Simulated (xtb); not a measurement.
**Geometry relaxation of GeHCl$_{3}$O (part 1 of 2)**

GeHCl$_{3}$O (Ge(OH)Cl3), SMILES [OH][Ge]([Cl])([Cl])[Cl], computed with GFN-FF (xtb 6.7.1 later snapshot).

The geometry comes from this level: GFN2-xTB.

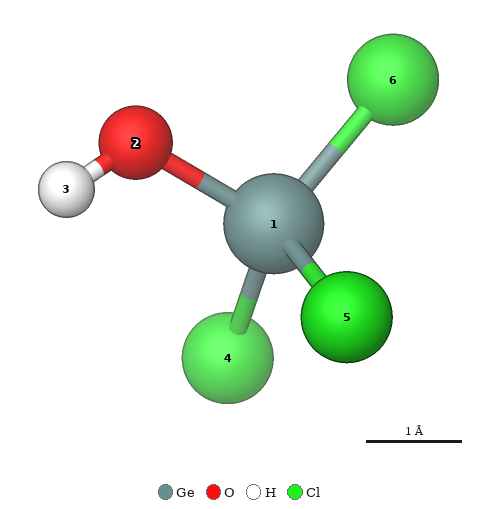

Figure 1. The input geometry (ball-and-stick view, seen at a tilt; atoms are numbered from 1 in the order of the input). Sticks mark near contacts. Bond lengths as drawn: Cl–Ge 2.09 to 2.12 Å, Ge–O 1.74 Å and H–O 0.96 Å.

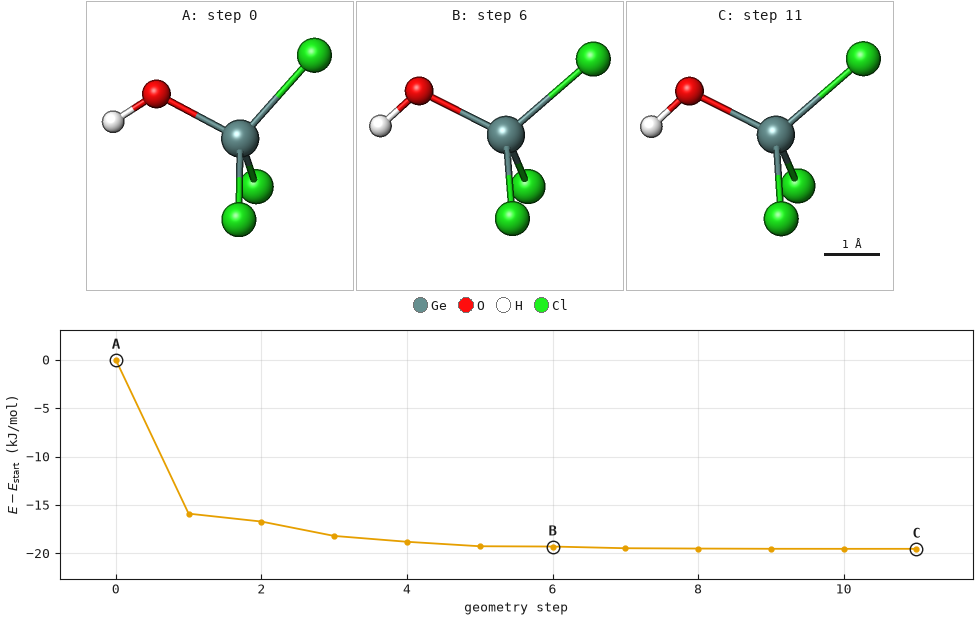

Figure 2. Frames of the relaxation (ball-and-stick view, seen at a tilt) above the curves, on which the letters mark them (steps are counted from 0).

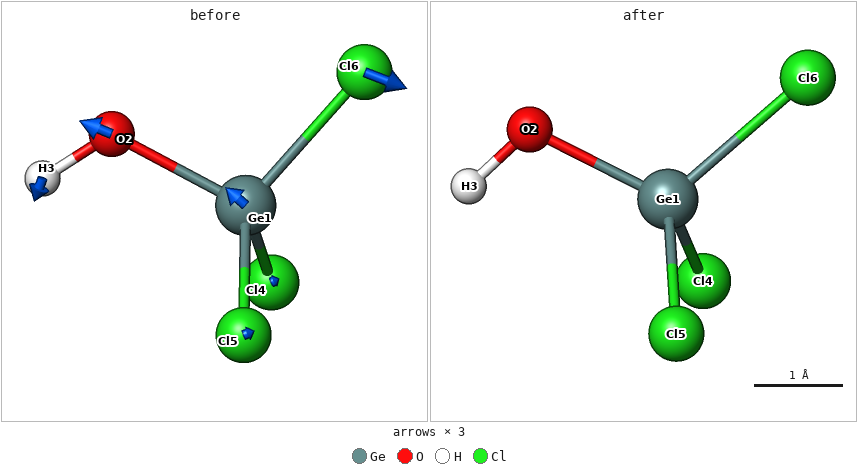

Figure 3. Before (left) and after (right) the relaxation, at one scale (ball-and-stick view, seen at a tilt). The blue arrows give the displacements, magnified 3 times. The energy falls by 19.5 kJ/mol in 11 geometry steps. Cl6 moves most after the best rigid fit: 0.18 Å. By element the largest moves are Cl 0.18 Å, O 0.14 Å, Ge 0.11 Å, H 0.10 Å. Among the contacts that change: Ge1–Cl6 2.089 → 2.167 Å, Ge1–Cl4 2.121 → 2.162 Å, Ge1–O2 1.745 → 1.779 Å, O2–H3 0.956 → 0.975 Å. Among the angles that change: Ge1–O2–H3 118.9° → 109.9°, O2–Ge1–Cl6 103.4° → 111.8°, Cl4–Ge1–Cl6 112.6° → 107.5°. (Atoms are counted from 1 in the order of the input.)

The input that produced these results follows, with the program's output.

The input (mol.xyz)
```
6
Cl3GeHO
Ge    -0.064500    -0.118980    -0.352320
O     -0.067620    -0.120220     1.392280
H      0.328260     0.616420     1.856270
Cl     1.946780    -0.111110    -1.025580
Cl    -1.075070     1.618730    -1.030890
Cl    -1.067850    -1.884850    -0.839760
```

Command:
```bash
xtb mol.xyz -o vtight -c 0 --gfnff | tee xtb.out
```

The program's output
```
* xtb version 6.7.1
   ID    Z sym.   atoms
    1   32 Ge     1
    2    8 O      2
    3    1 H      3
    4   17 Cl     4-6

           -------------------------------------------------
          |                Calculation Setup                |
           -------------------------------------------------

          program call               : xtb mol.xyz -o vtight -c 0 --gfnff
          coordinate file            : mol.xyz
          omp threads                :                     1

          ==================== Thresholds ====================
          CN  :   150.00000
          rep :   500.00000
          disp:  2500.00000
          HB1 :   250.00000
          HB2 :   450.00000

          Pauling EN used:
          Z : 1  EN :  2.20
          Z : 8  EN :  3.44
          Z :17  EN :  3.16
          Z :32  EN :  2.01
          electric field strengths (au): 0.000

           -------------------------------------------------
          |           Force Field Initialization            |
           -------------------------------------------------

          distances ...
          ----------------------------------------
          generating topology and atomic info file ...
          pair mat ...
          computing topology distances matrix with Floyd-Warshall algo ...
          making topology EEQ charges ...
          #fragments for EEQ constrain: 1
          ----------------------------------------
          generating topology and atomic info file ...
          pair mat ...
          computing topology distances matrix with Floyd-Warshall algo ...
          making topology EEQ charges ...
          #fragments for EEQ constrain: 1
          rings ...
          # BATM   6
          # H in HB   1

  atom   neighbors  erfCN metchar sp-hybrid imet pi  qest     coordinates
    1  Ge      4    3.49   0.01         3    0    0   0.366   -0.121887   -0.224840   -0.665788
    2  O       2    1.92   0.00         3    0    0  -0.423   -0.127783   -0.227183    2.631028
    3  H       1    0.98   0.01         0    0    0   0.267    0.620321    1.164865    3.507842
    4  Cl      1    0.97   0.00         0    0    0  -0.070    3.678881   -0.209967   -1.938065
    5  Cl      1    0.97   0.00         0    0    0  -0.070   -2.031588    3.058956   -1.948100
    6  Cl      1    0.98   0.00         0    0    0  -0.070   -2.017944   -3.561850   -1.586916

          #atoms :   6
          #bonds :   5
          #angl  :   7
          #tors  :   3
          #nmol  :   1
          #optfrag :   1
           -------------------------------------------------
          |                   G F N - F F                   |
          |          A general generic force-field          |
          |                  Version 1.0.3                  |
           -------------------------------------------------
          Number of HB bonds (bound hydrogen)     3
          Number of HB bonds (unbound hydrogen)   3
          Number of XB bonds                      0

 E+G (total)                   0 d,  0 h,  0 min,  0.000 sec
 distance/D3 list               ...        0 min,  0.000 sec (  0.761%)
 non bonded repulsion           ...        0 min,  0.000 sec (  3.657%)
 dCN                            ...        0 min,  0.000 sec (  7.415%)
 EEQ energy and q               ...        0 min,  0.000 sec (  9.624%)
 D3                             ...        0 min,  0.000 sec (  7.627%)
 EEQ gradient                   ...        0 min,  0.000 sec (  2.209%)
 bonds                          ...        0 min,  0.000 sec (  9.598%)
 bend and torsion               ...        0 min,  0.000 sec ( 12.405%)
 bonded ATM                     ...        0 min,  0.000 sec (  2.912%)
 HB/XB (incl list setup)        ...        0 min,  0.000 sec ( 23.641%)

         :::::::::::::::::::::::::::::::::::::::::::::::::::::
         ::                     SUMMARY                     ::
         :::::::::::::::::::::::::::::::::::::::::::::::::::::
         :: total energy              -0.352319978141 Eh    ::
         :: gradient norm              0.044774423079 Eh/a0 ::
         ::.................................................::
         :: bond energy               -0.331818801798 Eh    ::
         :: angle energy               0.023522779004 Eh    ::
         :: torsion energy             0.000002913270 Eh    ::
         :: repulsion energy           0.044640230632 Eh    ::
         :: electrostat energy        -0.084606680510 Eh    ::
         :: dispersion energy         -0.004051726332 Eh    ::
         :: HB energy                 -0.000000022648 Eh    ::
         :: XB energy                  0.000000000000 Eh    ::
         :: bonded atm energy         -0.000008669759 Eh    ::
         :: external energy            0.000000000000 Eh    ::
         :: add. restraining           0.000000000000 Eh    ::
         :: total charge              -0.000000000000 e     ::
         :::::::::::::::::::::::::::::::::::::::::::::::::::::

      -----------------------------------------------------------
     |                   =====================                   |
     |                        A N C O P T                        |
     |                   =====================                   |
     |               Approximate Normal Coordinate               |
     |                Rational Function Optimizer                |
      -----------------------------------------------------------

          ...................................................
          :                      SETUP                      :
          :.................................................:
          :   optimization level         verytight          :
          :   max. optcycles                   200          :
          :   ANC micro-cycles                  20          :
          :   degrees of freedom                12          :
          :.................................................:
          :   RF solver                   davidson          :
          :   write xtbopt.log                true          :
          :   linear?                        false          :
          :   energy convergence         0.1000000E-06 Eh   :
          :   grad. convergence          0.2000000E-03 Eh/α :
          :   maximum RF displ.          1.0000000          :
          :   Hlow (freq-cutoff)         0.1000000E-01      :
          :   Hmax (freq-cutoff)         5.0000000          :
          :   S6 in model hess.         20.0000000          :
          ...................................................

generating ANC from exact Hessian ...
Using GFN-FF Lindh-Hessian
 Shifting diagonal of input Hessian by    5.3392331795109353E-003
 Lowest  eigenvalues of input Hessian
    0.000000    0.000000    0.000000    0.000000    0.000000    0.000000
    0.010000    0.011258    0.012519    0.018988    0.025865    0.038833
    0.142852    0.278967    0.322600    0.468589    1.133571    1.607342
 Highest eigenvalues
    0.142852    0.278967    0.322600    0.468589    1.133571    1.607342

........................................................................
.............................. CYCLE    1 ..............................
........................................................................
     iter. time                 ...        0 min,  0.000 sec
 * total energy  :    -0.3523200 Eh     change        0.0000000E+00 Eh
   gradient norm :     0.0447744 Eh/α   predicted     0.0000000E+00 (   0.00%)
   displ. norm   :     0.5101323 α      lambda       -0.1294906E-01
   maximum displ.:     0.3207216 α      in ANC's #4, #5, #2, ...

........................................................................
.............................. CYCLE    2 ..............................
........................................................................
     iter. time                 ...        0 min,  0.000 sec
 * total energy  :    -0.3583773 Eh     change       -0.6057292E-02 Eh
   gradient norm :     0.0244765 Eh/α   predicted    -0.8159441E-02 (  34.70%)
   displ. norm   :     0.2433277 α      lambda       -0.1552075E-02
   maximum displ.:     0.2158794 α      in ANC's #2, #5, #4, ...

........................................................................
.............................. CYCLE    3 ..............................
........................................................................
     iter. time                 ...        0 min,  0.000 sec
 * total energy  :    -0.3586889 Eh     change       -0.3116235E-03 Eh
   gradient norm :     0.0196576 Eh/α   predicted    -0.8219830E-03 ( 163.77%)
   displ. norm   :     0.1694162 α      lambda       -0.1233030E-02
   maximum displ.:     0.1306110 α      in ANC's #2, #4, #11, ...

........................................................................
.............................. CYCLE    4 ..............................
........................................................................
     iter. time                 ...        0 min,  0.000 sec
 * total energy  :    -0.3592549 Eh     change       -0.5660092E-03 Eh
   gradient norm :     0.0111095 Eh/α   predicted    -0.6342104E-03 (  12.05%)
   displ. norm   :     0.0675219 α      lambda       -0.3302750E-03
   maximum displ.:     0.0619175 α      in ANC's #4, #2, #10, ...
```

The xtb run behind this (6 atoms in its input) took 0.02 s of wall time on one thread of Arm Neoverse N1. The host was shared with other jobs.
